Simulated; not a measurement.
# NbAu2: one candidate structure, part 2 of 3

Aim: relax NbAu2 from this start, cadmium chloride type (R-3m, No. 166), and see where it ends.

DFT PBE, scalar-relativistic, plane waves, PAW. The steps go on from the part before.

**3. Coarse relaxation**

Contents of input.yaml:

```yaml
crystal:
  lattice:
    - [1.7021888006, 0.9827591622, 5.1410456195]
    - [-1.7021888006, 0.9827591622, 5.1410456195]
    - [0.0, -1.9655183244, 5.1410456195]
  atoms:
    - { symbol: Nb, position: [0.0, 0.0, 0.0] }
    - { symbol: Au, position: [0.75, 0.75, 0.75] }
    - { symbol: Au, position: [0.25, 0.25, 0.25] }
basis:
  ecutwfc: 420
kpoints:
  mp_grid: { grid: [6, 6, 6] }
hamiltonian:
  xc: pbe
scf:
  occupations: { method: gaussian, width: 0.1 }
  lower_state_search: "off"
output:
  forces: true
  stress: true
  eigenvalues: true
relax:
  adjacent_minimum: "off"
  f_tol: 0.04
  max_steps: 70
  cell: { stress_tol: 0.4 }
```

On the command line:

```console
> dft run input.yaml --threads 1 --pin off --max-ram 2560MiB --backend cpu --events-out ev --progress --plain --runs-dir out
```

What it wrote:

```text
Warning: RAYON_NUM_THREADS=1 ignored (pool sized by the plan → 1); use --threads N
basis.fft_grid_basis auto: the FFT boxes are laid along the combinations [[1, 0, -1], [0, 1, -1], [0, 0, 1]] of the cell's own vectors, 3.404, 3.404 and 5.504 Å long. The dense box has 24×24×40 points. Along the cell's own vectors, as sized, it would have 40×40×40, 2.78 times as many. Of the 12 symmetry operations that the crystal satisfies within crystal.symmetry.tolerance (time reversal apart; of a slab, those that keep its plane) the dense box along the cell's own vectors carries 12, and the one as laid loses 8 of those. basis.fft_grid_basis: typed keeps the cell's own vectors: state it where this run's energies or levels are differenced outside the engine with another run's, or held beside a run that keeps those vectors.
Engine: dft, x86_64-unknown-linux-gnu
Pseudopotentials: kind: paw
Pseudopotential: Nb, paw, valence charge 13, recommended cutoff 420 eV (normal), Nb.paw
Pseudopotential: Au, paw, valence charge 19, recommended cutoff 420 eV (normal), Au.paw
Functional definition: PBE
  parameter kappa = 0.804
  parameter beta = 0.06672455060314922
  exchange = pbe_x(kappa = kappa, mu = beta*pi^2/3)
  correlation = pbe_c(beta = beta)
Crystal: 3 atoms, lattice volume = 51.601 Å³
Basis set: ecut = 420 eV, 1025 PW (Γ), FFT grids on a1−a3, a2−a3, a3, exchange–correlation on 48×48×80 points (8 copies of the dense FFT grid, shifted against one another)
Bands: 31, of which v1, the nominal top of the filled ones, is band 26 counted from 1 (25 counted from 0)
Symmetry: 12 space group operations
Space group: R-3m (ITA 166), of the structure as read, at distance tolerance 3.7e-5 Å
k-points: 32 of 216
Non-local potential: Nb, projectors of the file, l = 0: 3, l = 1: 2, l = 2: 2, l = 3: 1
Non-local potential: Au, projectors of the file, l = 0: 3, l = 1: 2, l = 2: 2, l = 3: 1
PAW form: soft (Blöchl's): semilocal exchange-correlation on the pseudo side does not see the compensation charge
PAW one-centre angular grid: Nb, 590 points (default); XC on 64 Gauss nodes
PAW one-centre angular grid: Au, 590 points (default); XC on 64 Gauss nodes
Initial density: superposition of atomic densities (neutral atoms: chi_scale 0, normalization atom), corrected by the library's trained network
Initial wavefunctions: pseudopotential atomic-orbital guess
Functional: x = pbe(κ = 0.804, μ = 0.2195149727645171), c = pbe(β = 0.06672455060314922)
SCF iter   1: F=—  HF=-30845.658156 eV  |F-HF|=—  |Δ(HF+E_count)|=         —  Δρ=7.12e-3  dr2=2.54e-2  ethr=1.77e-3  ⟨swp⟩=5.5  Hψ=3796  notcnv=0
preconditioner: auto → Kerker (q_TF=auto, 2.723 Å⁻¹)  [metal: Δε(μ)=0.067 eV  Ē_g=8.501 eV  σ=0.100 eV  W_gap=0.36  n_scr=22 (ndim 8)  ℏωp=26.9 eV  f_vac=0.001  D(μ)=1.47/eV (n_scr^D=8)]
SCF iter   2: F=—  HF=-30845.656026 eV  |F-HF|=—  |Δ(HF+E_count)|=   2.13e-3  Δρ=4.27e-3  dr2=1.01e-2  ethr=4.98e-5  ⟨swp⟩=1.7  Hψ=1309  notcnv=0
SCF iter   3: F=—  HF=-30845.653836 eV  |F-HF|=—  |Δ(HF+E_count)|=   2.19e-3  Δρ=7.43e-4  dr2=3.66e-4  ethr=1.98e-5  ⟨swp⟩=2.2  Hψ=1329  notcnv=0
SCF iter   4: F=—  HF=-30845.653824 eV  |F-HF|=—  |Δ(HF+E_count)|=   1.18e-5  Δρ=2.87e-4  dr2=7.46e-5  ethr=7.17e-7  ⟨swp⟩=2.0  Hψ=1366  notcnv=0
SCF iter   5: F=—  HF=-30845.653818 eV  |F-HF|=—  |Δ(HF+E_count)|=   6.40e-6  Δρ=9.19e-5  dr2=6.91e-6  ethr=1.46e-7  ⟨swp⟩=2.1  Hψ=1172  notcnv=0
SCF iter   6: F=—  HF=-30845.653819 eV  |F-HF|=—  |Δ(HF+E_count)|=   1.78e-6  Δρ=2.75e-5  dr2=4.90e-7  ethr=1.35e-8  ⟨swp⟩=2.0  Hψ=1343  notcnv=0
SCF iter   7: F=—  HF=-30845.653820 eV  |F-HF|=—  |Δ(HF+E_count)|=   5.88e-8  Δρ=1.39e-5  dr2=1.36e-7  ethr=1.96e-10  ⟨swp⟩=8.7  Hψ=3903  notcnv=0
SCF iter   8: F=-30845.653820 eV  HF=-30845.653820 eV  |F-HF|=5.13e-10  |Δ(HF+E_count)|=   1.63e-9  Δρ=3.35e-6  dr2=6.50e-9  ethr=1.96e-10  ⟨swp⟩=4.1  Hψ=3186  notcnv=0
SCF 1 converged in 8 iterations: F = -30845.653820 eV  dr2 = 6.50e-9
relax step   1: F+E_penalty+E_count = -30845.65381952 eV  Δ(F+E_penalty+E_count) = +0.000e0 eV  max|allowed force component| = 9.133e0 eV/Å  Δτ_max = 0.0000 Å  P = +75.382 GPa  Ω = 51.601 Å³  (8 SCF iters, dr2 threshold 1.00e-7 eV, accepted)
Crystal: 3 atoms, lattice volume = 57.660 Å³
Basis set: ecut = 420 eV, 1097 PW (Γ), FFT grids on a1−a3, a2−a3, a3, exchange–correlation on 48×48×80 points (8 copies of the dense FFT grid, shifted against one another)
Initial density: handed on by an earlier stage of this run
Initial wavefunctions: those handed on with the density
SCF iter   1: F=—  HF=-30849.874759 eV  |F-HF|=—  |Δ(HF+E_count)|=         —  Δρ=4.67e-2  dr2=1.85e0  ethr=3.10e-3  ⟨swp⟩=4.9  Hψ=3396  notcnv=0
preconditioner: auto → Kerker (q_TF=auto, 2.673 Å⁻¹)  [metal: Δε(μ)=0.075 eV  Ē_g=7.745 eV  σ=0.100 eV  W_gap=0.39  n_scr=22 (ndim 8)  ℏωp=25.4 eV  f_vac=0.001  D(μ)=1.46/eV (n_scr^D=8)]
SCF iter   2: F=—  HF=-30849.508327 eV  |F-HF|=—  |Δ(HF+E_count)|=   3.66e-1  Δρ=2.08e-2  dr2=2.20e-1  ethr=3.10e-3  ⟨swp⟩=2.0  Hψ=1392  notcnv=0  defer=32
SCF iter   3: F=—  HF=-30849.459919 eV  |F-HF|=—  |Δ(HF+E_count)|=   4.84e-2  Δρ=6.78e-3  dr2=1.66e-2  ethr=4.32e-4  ⟨swp⟩=2.1  Hψ=1495  notcnv=0  defer=32
SCF iter   4: F=—  HF=-30849.457963 eV  |F-HF|=—  |Δ(HF+E_count)|=   1.96e-3  Δρ=1.14e-3  dr2=1.19e-3  ethr=3.25e-5  ⟨swp⟩=2.1  Hψ=1493  notcnv=0  defer=31
SCF iter   5: F=—  HF=-30849.457837 eV  |F-HF|=—  |Δ(HF+E_count)|=   1.26e-4  Δρ=2.63e-4  dr2=3.95e-5  ethr=2.34e-6  ⟨swp⟩=2.2  Hψ=1186  notcnv=0  defer=31
SCF iter   6: F=—  HF=-30849.457832 eV  |F-HF|=—  |Δ(HF+E_count)|=   5.34e-6  Δρ=6.35e-5  dr2=4.49e-6  ethr=7.74e-8  ⟨swp⟩=2.0  Hψ=1520  notcnv=0  defer=31
SCF iter   7: F=—  HF=-30849.457832 eV  |F-HF|=—  |Δ(HF+E_count)|=   3.41e-7  Δρ=1.82e-5  dr2=3.42e-7  ethr=8.81e-9  ⟨swp⟩=2.4  Hψ=1235  notcnv=0  defer=31
SCF iter   8: F=-30849.457832 eV  HF=-30849.457832 eV  |F-HF|=3.20e-9  |Δ(HF+E_count)|=   1.33e-8  Δρ=5.95e-6  dr2=2.78e-8  ethr=5.88e-10  ⟨swp⟩=8.1  Hψ=3575  notcnv=0
SCF 2 converged in 8 iterations: F = -30849.457832 eV  dr2 = 2.78e-8
relax step   2: F+E_penalty+E_count = -30849.45783174 eV  Δ(F+E_penalty+E_count) = -3.804e0 eV  max|allowed force component| = 2.589e0 eV/Å  Δτ_max = 0.1950 Å  P = +17.987 GPa  Ω = 57.660 Å³  energy of the carried Pulay correction = -2.711e-3 eV  (8 SCF iters, dr2 threshold 3.00e-7 eV, accepted)
Crystal: 3 atoms, lattice volume = 56.797 Å³
Basis set: ecut = 420 eV, 1105 PW (Γ), FFT grids on a1−a3, a2−a3, a3, exchange–correlation on 48×48×80 points (8 copies of the dense FFT grid, shifted against one another)
iter 1 solved again at ethr=1.12e-3 eV; its pass at ethr=3.10e-3 eV (dr2=5.73e-1 eV) is discarded
SCF iter   1: F=—  HF=-30850.065495 eV  |F-HF|=—  |Δ(HF+E_count)|=         —  Δρ=2.66e-2  dr2=5.77e-1  ethr=1.12e-3  ⟨swp⟩=1.0  Hψ=5004  notcnv=0
preconditioner: auto → Kerker (q_TF=auto, 2.680 Å⁻¹)  [metal: Δε(μ)=0.005 eV  Ē_g=7.018 eV  σ=0.100 eV  W_gap=0.03  n_scr=22 (ndim 8)  ℏωp=25.6 eV  f_vac=0.000  D(μ)=4.43/eV (n_scr^D=48)]
SCF iter   2: F=—  HF=-30849.970994 eV  |F-HF|=—  |Δ(HF+E_count)|=   9.45e-2  Δρ=1.53e-2  dr2=2.16e-1  ethr=1.12e-3  ⟨swp⟩=2.0  Hψ=1065  notcnv=0
SCF iter   3: F=—  HF=-30849.921972 eV  |F-HF|=—  |Δ(HF+E_count)|=   4.90e-2  Δρ=2.16e-3  dr2=2.18e-3  ethr=4.24e-4  ⟨swp⟩=2.0  Hψ=1590  notcnv=0
SCF iter   4: F=—  HF=-30849.921781 eV  |F-HF|=—  |Δ(HF+E_count)|=   1.92e-4  Δρ=8.30e-4  dr2=9.07e-4  ethr=4.27e-6  ⟨swp⟩=2.3  Hψ=1655  notcnv=0  defer=1
SCF iter   5: F=—  HF=-30849.921684 eV  |F-HF|=—  |Δ(HF+E_count)|=   9.68e-5  Δρ=3.11e-4  dr2=1.37e-4  ethr=1.78e-6  ⟨swp⟩=1.2  Hψ=994  notcnv=0  defer=1
SCF iter   6: F=—  HF=-30849.921678 eV  |F-HF|=—  |Δ(HF+E_count)|=   5.37e-6  Δρ=9.37e-5  dr2=1.39e-5  ethr=2.69e-7  ⟨swp⟩=2.0  Hψ=1391  notcnv=0  defer=1
SCF iter   7: F=—  HF=-30849.921678 eV  |F-HF|=—  |Δ(HF+E_count)|=   8.59e-8  Δρ=3.05e-5  dr2=5.94e-7  ethr=2.73e-8  ⟨swp⟩=2.2  Hψ=1231  notcnv=0  defer=1
SCF iter   8: F=-30849.921678 eV  HF=-30849.921678 eV  |F-HF|=1.88e-9  |Δ(HF+E_count)|=   5.24e-8  Δρ=8.50e-6  dr2=5.70e-8  ethr=5.88e-10  ⟨swp⟩=5.1  Hψ=3436  notcnv=0
SCF 3 converged in 8 iterations: F = -30849.921678 eV  dr2 = 5.70e-8
relax step   3: F+E_penalty+E_count = -30849.92167841 eV  Δ(F+E_penalty+E_count) = -4.638e-1 eV  max|allowed force component| = 2.121e-1 eV/Å  Δτ_max = 0.1669 Å  P = +10.131 GPa  Ω = 56.797 Å³  energy of the carried Pulay correction = -2.344e-3 eV  (8 SCF iters, dr2 threshold 3.00e-7 eV, accepted)
[... from here on, the SCF cycles and remarks between the steps are left out ...]
relax step   4: F+E_penalty+E_count = -30849.99927860 eV  Δ(F+E_penalty+E_count) = -7.760e-2 eV  max|allowed force component| = 1.569e-1 eV/Å  Δτ_max = 0.0079 Å  P = -4.289 GPa  Ω = 62.777 Å³  energy of the carried Pulay correction = -4.779e-3 eV  (8 SCF iters, dr2 threshold 3.00e-7 eV, accepted)
relax step   5: F+E_penalty+E_count = -30850.07840440 eV  Δ(F+E_penalty+E_count) = -7.913e-2 eV  max|allowed force component| = 1.040e-1 eV/Å  Δτ_max = 0.0209 Å  P = -0.739 GPa  Ω = 60.182 Å³  energy of the carried Pulay correction = -3.754e-3 eV  (7 SCF iters, dr2 threshold 3.00e-7 eV, accepted)
relax step   6: F+E_penalty+E_count = -30850.25275963 eV  Δ(F+E_penalty+E_count) = -1.744e-1 eV  max|allowed force component| = 3.846e-2 eV/Å  Δτ_max = 0.0277 Å  P = +1.097 GPa  Ω = 57.528 Å³  energy of the carried Pulay correction = -2.656e-3 eV  (7 SCF iters, dr2 threshold 3.00e-7 eV, accepted)
relax step   7: F+E_penalty+E_count = -30850.44925128 eV  Δ(F+E_penalty+E_count) = -1.965e-1 eV  max|allowed force component| = 3.324e-1 eV/Å  Δτ_max = 0.0251 Å  P = +0.457 GPa  Ω = 55.646 Å³  energy of the carried Pulay correction = -1.844e-3 eV  (7 SCF iters, dr2 threshold 3.00e-7 eV, accepted)
relax step   8: F+E_penalty+E_count = -30850.59074238 eV  Δ(F+E_penalty+E_count) = -1.415e-1 eV  max|allowed force component| = 2.469e-2 eV/Å  Δτ_max = 0.0169 Å  P = +0.089 GPa  Ω = 53.866 Å³  energy of the carried Pulay correction = -1.050e-3 eV  (7 SCF iters, dr2 threshold 3.00e-7 eV, accepted)
relax step   9: F+E_penalty+E_count = -30850.60145398 eV  Δ(F+E_penalty+E_count) = -1.071e-2 eV  max|allowed force component| = 4.118e-2 eV/Å  Δτ_max = 0.0016 Å  P = +0.191 GPa  Ω = 53.207 Å³  energy of the carried Pulay correction = -7.490e-4 eV  (6 SCF iters, dr2 threshold 3.00e-7 eV, accepted)
relax step  10: F+E_penalty+E_count = -30850.60161821 eV  Δ(F+E_penalty+E_count) = -1.642e-4 eV  max|allowed force component| = 1.476e-3 eV/Å  Δτ_max = 0.0019 Å  P = -0.134 GPa  Ω = 53.332 Å³  energy of the carried Pulay correction = -8.066e-4 eV  (6 SCF iters, dr2 threshold 1.06e-7 eV, accepted)
relax step  11: F+E_penalty+E_count = -30850.79034667 eV  Δ(F+E_penalty+E_count) = -1.887e-1 eV  max|allowed force component| = 2.243e-4 eV/Å  Δτ_max = 0.0000 Å  P = +4.501 GPa  Ω = 53.332 Å³  stress off target by 1.28e1 GPa  SCF on the basis re-selected at this cell (its energy is not comparable with the rows above)  (7 SCF iters)
relax step  12: F+E_penalty+E_count = -30850.90558578 eV  Δ(F+E_penalty+E_count) = -1.152e-1 eV  max|allowed force component| = 1.622e-1 eV/Å  Δτ_max = 0.0175 Å  P = +0.534 GPa  Ω = 54.193 Å³  energy of the carried Pulay correction = -3.550e-4 eV  (7 SCF iters, dr2 threshold 3.00e-7 eV, accepted)
relax step  13: F+E_penalty+E_count = -30850.95001567 eV  Δ(F+E_penalty+E_count) = -4.443e-2 eV  max|allowed force component| = 1.133e-1 eV/Å  Δτ_max = 0.0137 Å  P = +2.913 GPa  Ω = 52.836 Å³  energy of the carried Pulay correction = -7.720e-5 eV  (7 SCF iters, dr2 threshold 3.00e-7 eV, accepted)
relax step  14: F+E_penalty+E_count = -30850.96078503 eV  Δ(F+E_penalty+E_count) = -1.077e-2 eV  max|allowed force component| = 1.696e-2 eV/Å  Δτ_max = 0.0108 Å  P = -1.043 GPa  Ω = 54.271 Å³  energy of the carried Pulay correction = -4.942e-4 eV  (7 SCF iters, dr2 threshold 3.00e-7 eV, accepted)
relax step  15: F+E_penalty+E_count = -30850.96210791 eV  Δ(F+E_penalty+E_count) = -1.323e-3 eV  max|allowed force component| = 6.628e-3 eV/Å  Δτ_max = 0.0001 Å  P = +0.041 GPa  Ω = 53.886 Å³  energy of the carried Pulay correction = -3.739e-4 eV  (6 SCF iters, dr2 threshold 3.00e-7 eV, accepted)
Basis set: ecut = 420 eV, 1025 PW (Γ), FFT grids on a1−a3, a2−a3, a3, exchange–correlation on 40×40×100 points (8 copies of the dense FFT grid, shifted against one another)
iter 1 solved again at ethr=4.46e-8 eV; its pass at ethr=3.10e-3 eV (dr2=2.27e-5 eV) is discarded
SCF iter   1: F=—  HF=-30850.961352 eV  |F-HF|=—  |Δ(HF+E_count)|=         —  Δρ=9.22e-4  dr2=1.16e-5  ethr=4.46e-8  ⟨swp⟩=3.1  Hψ=6093  notcnv=0
preconditioner: auto → Kerker (q_TF=auto, 2.703 Å⁻¹)  [metal: Δε(μ)=0.052 eV  Ē_g=7.086 eV  σ=0.100 eV  W_gap=0.29  n_scr=18 (ndim 8)  ℏωp=26.3 eV  f_vac=0.000  D(μ)=1.39/eV (n_scr^D=4)]
SCF iter   2: F=—  HF=-30850.962248 eV  |F-HF|=—  |Δ(HF+E_count)|=   8.96e-4  Δρ=4.70e-4  dr2=3.00e-6  ethr=2.28e-8  ⟨swp⟩=1.0  Hψ=992  notcnv=0
SCF iter   3: F=—  HF=-30850.962555 eV  |F-HF|=—  |Δ(HF+E_count)|=   3.07e-4  Δρ=5.94e-6  dr2=1.02e-8  ethr=5.88e-9  ⟨swp⟩=2.2  Hψ=1317  notcnv=0
SCF iter   4: F=—  HF=-30850.962555 eV  |F-HF|=—  |Δ(HF+E_count)|=   1.03e-8  Δρ=2.33e-6  dr2=1.95e-9  ethr=3.76e-12  ⟨swp⟩=5.3  Hψ=3570  notcnv=0
SCF iter   5: F=-30850.962555 eV  HF=-30850.962555 eV  |F-HF|=0.00e0  |Δ(HF+E_count)|=  6.00e-10  Δρ=7.76e-7  dr2=2.99e-10  ethr=3.76e-12  ⟨swp⟩=3.9  Hψ=2813  notcnv=0
SCF 16 converged in 5 iterations: F = -30850.962555 eV  dr2 = 2.99e-10
relax step  16: F+E_penalty+E_count = -30850.96255512 eV  Δ(F+E_penalty+E_count) = -4.472e-4 eV  max|allowed force component| = 6.677e-3 eV/Å  Δτ_max = 0.0000 Å  P = +0.045 GPa  Ω = 53.886 Å³  stress off target by 6.13e-2 GPa  SCF on the basis re-selected at this cell (its energy is not comparable with the rows above)  (5 SCF iters)
basis re-selected at this cell: Δ(F+E_penalty+E_count) = -4.472e-4 eV, ΔP = +0.004 GPa vs the last step (what re-selecting the basis moved, of the pressure what is left beyond the Pulay correction that the steps carried, after the strain that the cell walked since its last selection, with what the two solves' SCF thresholds leave and, on support functions, any second-order correction that the steps lacked; it is no measure of the basis error at this ecutwfc). The dense FFT grid was sized anew with the basis: this SCF ran on 20×20×50 points, the steps before it on 24×24×48, so part of this shift can come from that change (see relax.cell in the input reference). This SCF's stress stands 6.13e-2 GPa from its target on what of the cell is left free (relax.cell.stress_tol is 4.00e-1 GPa) and its largest allowed force component is 6.68e-3 eV/Å (relax.f_tol is 4.00e-2 eV/Å): within both
SCF converged after 5 iterations
Free energy (F): -30850.962555 eV
Harris-Foulkes:  -30850.962555 eV  (|F-HF|=0.00e0)
Internal energy: -30850.955596 eV  (E = F + TS)
E sigma→0 (E₀):  -30850.959075 eV
Entropy (-TS):   -0.006959 eV (-2.320 meV/atom)
Fermi energy:    19.159948 eV
--- Per-component energies (eV) ---
  E_band       = -535.092240
  E_kinetic    = 1601.682374
  E_local      = -4523.668216  (includes V_loc(G=0)·N_el)
  E_nonlocal   = 265.751353
  E_hartree    = 1856.725169
  E_xc         = -631.635921
  E_vxc        = -763.541117  (∫ρ·V_xc dr)
  E_paw        = -22485.342771  (= ΣΔE_a)
  E_vpaw       = -828.770189  (= ΣTr[D̂ρ^β])
  E_aug_tail   = 0.002825  (compensation charges beyond the density's cutoff)
  E_ewald      = -6934.470408
  E_smearing   = -0.006959  (= −TS)
  E_closure    = -0.000000  (closes the sum)
  Σ components = -30850.962555   (vs F -30850.962555, Δ=0.00e0)
--- Forces (eV/Å), atoms counted from 1 ---
  atom   1  Nb    -0.00000000     0.00000000    -0.00000000
  atom   2  Au    -0.00000000    -0.00000000     0.00667707
  atom   3  Au     0.00000000     0.00000000    -0.00667707
  max |Σ_I F_I| component: 8.67e-19 eV/Å
--- Stress (GPa, compression-positive) ---
        0.061291       0.000000       0.000000
        0.000000       0.061291       0.000000
        0.000000       0.000000       0.012754
  P = ⅓ Tr σ = 0.0451 GPa (0.451 kbar)
--- Band table (eV; the first three rows and the last of 32) ---
  k-point 0: bands = ["-86.5147", "-86.5115", "-38.0636", "-37.9925", "-37.8492", "-37.8492", "-37.8393", "-37.8393", "-35.9512", "-12.1681", "-11.4051", "-11.4051", "10.1672", "11.9651", "13.4147", "14.6009", "14.6009", "14.6751", "14.6751", "15.4002", "15.4825", "15.4825", "15.5335", "16.1963", "16.1963", "17.9808", "19.5132", "19.5132", "21.9933", "21.9933", "26.9196"]
  k-point 1: bands = ["-86.5131", "-86.5103", "-38.0554", "-37.9936", "-37.8808", "-37.8720", "-37.8583", "-37.8469", "-35.9155", "-12.1282", "-11.6671", "-11.4646", "10.9750", "12.6351", "13.8298", "14.2278", "14.2541", "14.6250", "14.9258", "15.0403", "15.0972", "15.3885", "15.8131", "16.1723", "16.8610", "18.8855", "19.2875", "20.3154", "21.7331", "21.7915", "27.7026"]
  k-point 2: bands = ["-86.5097", "-86.5080", "-38.0377", "-38.0002", "-37.9419", "-37.9354", "-37.8762", "-37.8622", "-35.8431", "-12.1679", "-12.0477", "-11.5816", "12.3394", "12.9922", "13.4721", "13.6629", "14.1220", "14.9059", "14.9542", "15.7701", "15.9140", "16.2750", "16.3127", "16.3870", "17.2195", "19.5152", "20.4291", "21.3424", "22.3695", "22.5981", "25.5706"]
  k-point 31: bands = ["-86.5147", "-86.5115", "-38.0608", "-37.9955", "-37.8492", "-37.8492", "-37.8393", "-37.8393", "-35.9511", "-12.1684", "-11.4051", "-11.4051", "10.6581", "11.4898", "13.1932", "14.1131", "14.5446", "14.5446", "14.7128", "14.7128", "15.6397", "15.6397", "16.0247", "16.0247", "17.0060", "18.8736", "19.5770", "19.5770", "21.9671", "21.9671", "24.4346"]
--- Relaxed structure (14 steps of the walk, 14 accepted, 2 SCFs on fresh bases) ---
  F+E_penalty+E_count = -30850.96255512 eV   max|allowed force component| = 6.677e-3 eV/Å   (the final SCF, on the basis selected at the relaxed cell)
  cell:  # Å, volume = 53.8861 Å³
    - [1.4732177754712927, 0.8505626792432927, 7.167244278017305]
    - [-1.4732177754712923, 0.8505626792432927, 7.167244278017305]
    - [2.2049038364268136e-16, -1.701125358486585, 7.167244278017305]
  atoms:
    - { symbol: Nb, position: [-1.7621145883816765e-18, -1.762114588381676e-18, -1.7621145883816754e-18] }
    - { symbol: Au, position: [0.7757069545080888, 0.7757069545080887, 0.7757069545080887] }
    - { symbol: Au, position: [0.22429304549191126, 0.22429304549191129, 0.22429304549191126] }
```

Run time: 42 s. Hardware: 1 thread of Intel Xeon Platinum 8375C at 2.90GHz (Ice Lake), shared host; peak memory 0.42 GiB.

Relaxation path:

| step | energy from step 1 (eV/cell) | largest force component (eV/Å) | pressure (GPa) | volume (Å³) |
| --- | --- | --- | --- | --- |
| 1 | 0.0000 | 9.1331 | 75.38 | 51.60 |
| 2 | -3.8040 | 2.5892 | 17.99 | 57.66 |
| 3 | -4.2679 | 0.2121 | 10.13 | 56.80 |
| 4 | -4.3455 | 0.1569 | -4.29 | 62.78 |
| 5 | -4.4246 | 0.1040 | -0.74 | 60.18 |
| 6 | -4.5989 | 0.0385 | 1.10 | 57.53 |
| 7 | -4.7954 | 0.3324 | 0.46 | 55.65 |
| 8 | -4.9369 | 0.0247 | 0.09 | 53.87 |
| 9 | -4.9476 | 0.0412 | 0.19 | 53.21 |
| 10 | -4.9478 | 0.0015 | -0.13 | 53.33 |
| 11 | -5.1365 | 0.0002 | 4.50 | 53.33 |
| 12 | -5.2518 | 0.1622 | 0.53 | 54.19 |
| 13 | -5.2962 | 0.1133 | 2.91 | 52.84 |
| 14 | -5.3070 | 0.0170 | -1.04 | 54.27 |
| 15 | -5.3083 | 0.0066 | 0.04 | 53.89 |
| 16 | -5.3087 | 0.0067 | 0.05 | 53.89 |

Step 1 is the start. Steps 11, 16 each repeat the geometry before them on a plane-wave basis chosen anew, so the energy can jump there without any move.

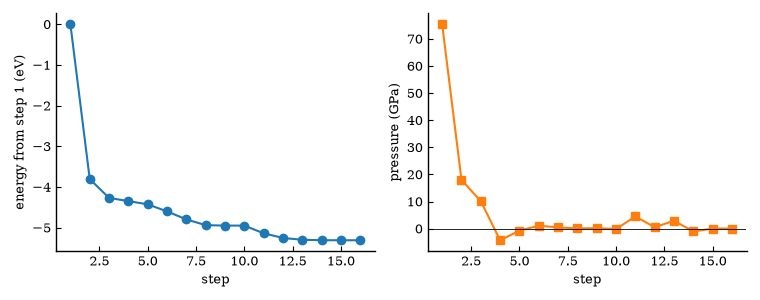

Energy and pressure along the relaxation.

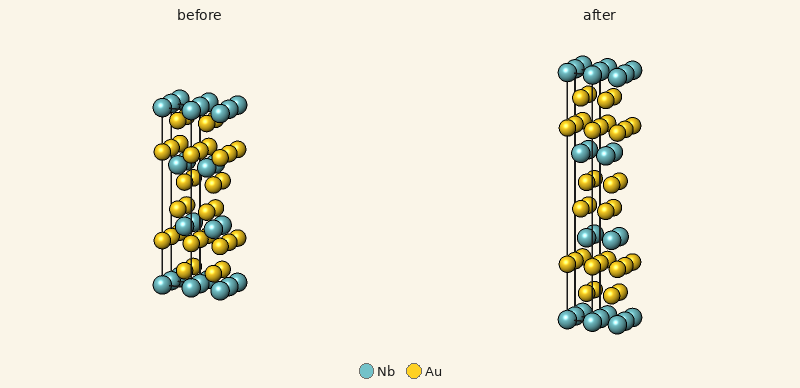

The structure before (left) and after (right) the relaxation, drawn at the same scale.

Lengths and angles in the start's conventional setting:

|  | before | after | change |
| --- | --- | --- | --- |
| a (Å) | 3.404 | 2.946 | -13.5 % |
| b (Å) | 3.404 | 2.946 | -13.5 % |
| c (Å) | 15.423 | 21.502 | +39.4 % |
| volume (Å³/atom) | 17.20 | 17.96 | +4.4 % |
| shortest distance (Å) | 2.348 | 2.897 | +23.3 % |
| space group (0.01 Å) | R-3m | R-3m | same |

Forces and stress were held to the start's 12 operations: a distortion of lower symmetry was not tested.

(Part 2 of 3 ends here.)
